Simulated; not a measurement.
Consider CBCl₂NO (SMILES O=C=NB(Cl)Cl).

```yaml
atoms:
  - { symbol: O, position_ang: [0.5504, -2.6274, 0.1269] }
  - { symbol: C, position_ang: [0.4114, -1.4821, 0.2120] }
  - { symbol: N, position_ang: [0.3194, -0.2948, 0.3763] }
  - { symbol: B, position_ang: [-0.1991, 0.9311, -0.0716] }
  - { symbol: Cl, position_ang: [-1.1974, 1.0211, -1.5058] }
  - { symbol: Cl, position_ang: [0.1574, 2.3881, 0.8159] }
```

Geometry: PBE0-D4/def2-TZVP.

Computed with RKS PBE0-D4/def2-TZVPP.

### What will maps of the electron density and electron localisation function show?

C–O (1.16 Å): ρ at the midpoint is about 3.8 e/Å³; the ELF peaks at about 0.85 between the atoms; a multiple bond.
C–N (1.20 Å): ρ is about 3.1 e/Å³ halfway; the ELF peaks at about 0.85 between the atoms; a multiple bond.
B–N (1.40 Å): ρ is about 1.9 e/Å³ halfway; the ELF peaks at about 0.90 between the atoms: a polar covalent bond.
B–Cl (1.74 Å): the density is about 1.4 e/Å³ at the midpoint; the ELF peaks at about 0.90 between the atoms, as expected for a shared but strongly polarised pair.

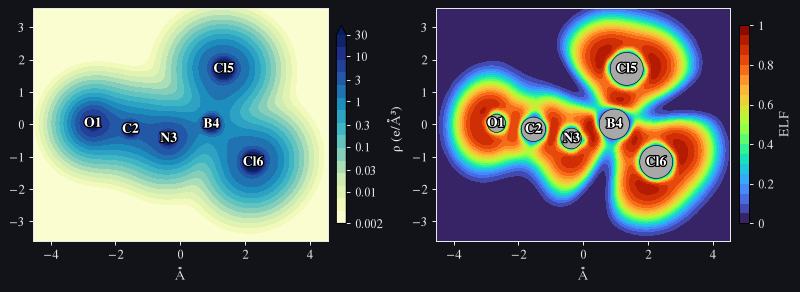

Computed electron density and electron localisation function on the molecular plane, in this order. Grey discs cover the atomic cores in the ELF map. 

Cost: the PBE0-D4/def2-TZVPP single point behind this (6 atoms in its input) took 1.9 s of wall time on 4 threads of Arm Neoverse V2. Command: `dft run in.yaml --threads 4 --pin off --events-out ev --progress --plain --max-ram 10444MiB`. The host was shared, so the time is rough. The program was a development build.
